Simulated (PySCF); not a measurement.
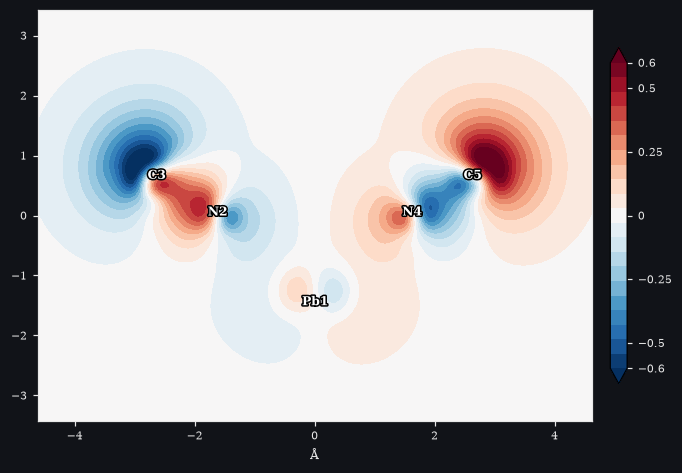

The picture shows: C₂N₂Pb. The HOMO−1 on the molecular plane (values in Å⁻³ᐟ²; the overall sign is arbitrary).

Core potentials replace the inner electrons of Pb.

Computed with PySCF, RKS PBE0, Pb def2-SVP with ECP60, N def2-SVP, C def2-SVP; non-relativistic Hamiltonian with scalar-relativistic core potentials where named; density fitting.

```json
{"atom": "Pb", "x (Å)": "0.0000", "y (Å)": "0.0000", "z (Å)": "-0.7200"}
{"atom": "N", "x (Å)": "1.6208", "y (Å)": "0.0000", "z (Å)": "0.7688"}
{"atom": "C", "x (Å)": "2.6337", "y (Å)": "0.0000", "z (Å)": "1.3807"}
{"atom": "N", "x (Å)": "-1.6208", "y (Å)": "0.0000", "z (Å)": "0.7688"}
{"atom": "C", "x (Å)": "-2.6337", "y (Å)": "0.0000", "z (Å)": "1.3807"}
```

Question: Where does this orbital lie, and at what energy?

Answer: Its weight (Hirshfeld) is mainly on C3 (about 40 %), C5 (about 40 %), N4 (about 5 %) and N2 (about 5 %); it is symmetric in the molecular plane (an in-plane orbital: σ, lone-pair or in-plane π type). Its energy is −8.18 eV.

Time and hardware: the PySCF run behind this (5 atoms in its input) took 5.4 s of wall time on 2 threads of Arm Neoverse V2. The host was shared with other jobs, which can slow a run.
